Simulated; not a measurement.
```xyz
14

B    -1.0600    2.0101    1.1041
C    -1.0716    0.7514    0.2002
C     0.2231   -0.0095    0.0620
O     0.0295   -1.1185   -0.7787
C     1.1976   -1.8694   -0.9502
H    -0.0751    2.3679    1.6884
H    -2.0625    2.6522    1.2337
H    -1.8631    0.0828    0.5733
H    -1.4452    1.0462   -0.7921
H     1.0084    0.6433   -0.3517
H     0.5776   -0.3439    1.0502
H     1.9996   -1.2713   -1.4060
H     1.5671   -2.2664    0.0062
H     0.9615   -2.7042   -1.6106
```

Geometry: PBE0-D4/def2-TZVP.

Method: RKS PBE0-D4/def2-TZVPP.

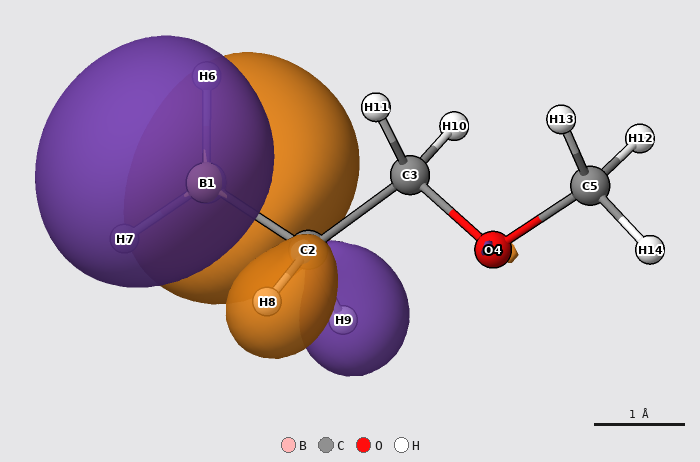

C3H9BO (SMILES BCCOC). One frontier orbital at ±0.1 Å⁻³ᐟ² (orange and purple are the two phases), seen at a tilt.

Which orbital is it: HOMO or LUMO?

The LUMO, at −1.37 eV. Its weight (Hirshfeld) is mainly on B1 (about 65 %), C2 (about 10 %), H6 (about 10 %) and H7 (about 10 %).

Run time: the PBE0-D4/def2-TZVPP single point behind this (14 atoms in its input) took 2.3 s (wall time) on 4 threads of Intel Xeon at 2.6 GHz. The host was shared, and the program was a development build.
